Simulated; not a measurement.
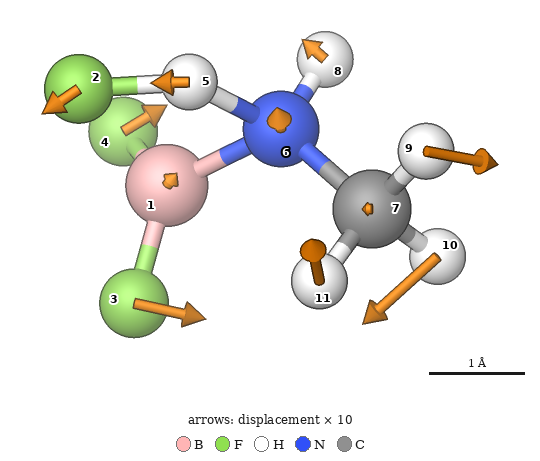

A constrained relaxation of CH₅BF₃N. The starting structure is drawn; orange arrows show the displacements, magnified 10 times. The two geometries are superimposed by the best rigid fit.

A ball-and-stick model, seen at a tilt.

The reaction that was planned forms B1–N6, F2–H5 and breaks B1–F2, H5–N6 (atoms numbered from 1 in input order).

Computed with RKS PBE0-D4/def2-SVP. Set-up: held fixed: the distance between atoms 1 (B) and 6 (N), the distance between atoms 2 (F) and 5 (H), the distance between atoms 1 (B) and 2 (F), the distance between atoms 5 (H) and 6 (N), counting from 1; force threshold 0.04 eV/Å; at most 150 steps.

### Describe the change and its energy.

The energy falls by 3.46 kJ/mol in 6 geometry steps. The largest force component left free by the constraints goes from 0.57 to 0.012 eV/Å. The largest move after the best rigid fit is that of H10, 0.11 Å. Largest moves by element: H 0.11 Å, F 0.08 Å, N 0.04 Å, B 0.02 Å, C 0.01 Å. Near-neighbour distances that change, for instance: B1–F3 1.312 → 1.323 Å, C7–H10 1.092 → 1.101 Å, N6–C7 1.464 → 1.458 Å. Among the angles between lasting bonds that change: B1–N6–H8 114.7° → 112.4°, H5–N6–C7 114.6° → 116.9°, F2–H5–N6 135.4° → 137.5°.

Run time: the PBE0-D4/def2-SVP run behind this (11 atoms in its input) took 7.5 s of wall time on 8 threads of Arm Neoverse V2. Launch command: `dft run in.yaml --threads 8 --pin off --events-out ev --progress --plain --max-ram 19148MiB`. The host was shared with other jobs. The program was a development build.
